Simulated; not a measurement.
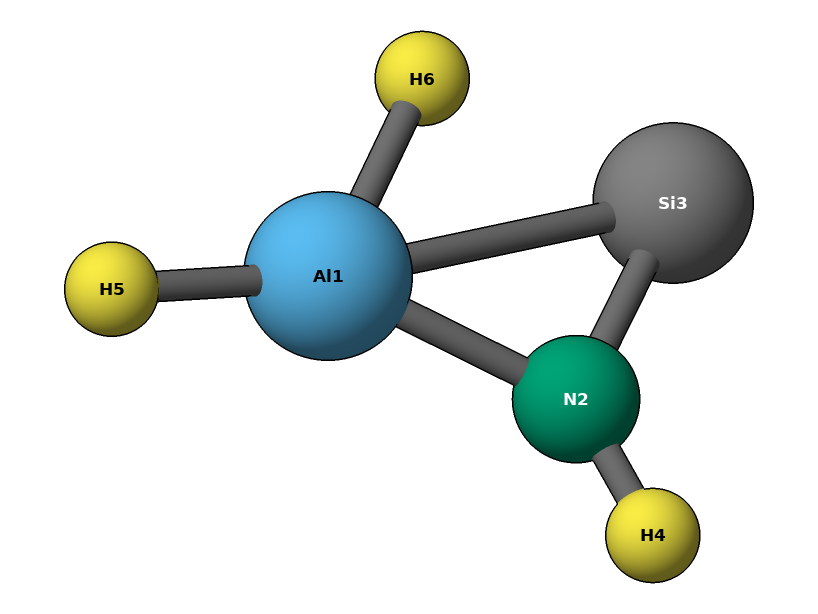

The questions are on Mulliken charges. State: charge +1, singlet. The computed structure is the end point of a PBE0-D4/def2-TZVP optimisation. No frequency run is at hand to confirm it as a minimum. Method: RKS PBE0-D4/def2-TZVP.

Q: Which atom carries the highest charge (most positive or least negative)?

A: Al1 (0.54 e).

Q: And the lowest?

A: N2 (−0.38 e).

List the Mulliken charges.

| atom | value (e) |
| --- | --- |
| Al1 | 0.54 |
| N2 | −0.38 |
| Si3 | 0.46 |
| H4 | 0.28 |
| H5 | 0.06 |
| H6 | 0.03 |

Mulliken values depend strongly on the basis set and can even reverse the polarity of a bond.

Run time: a run of the PBE0-D4/def2-TZVP calculation behind this (6 atoms in its input) took 15 s on 2 threads of Arm Neoverse V2. The host was shared with other jobs. The program was a development build.
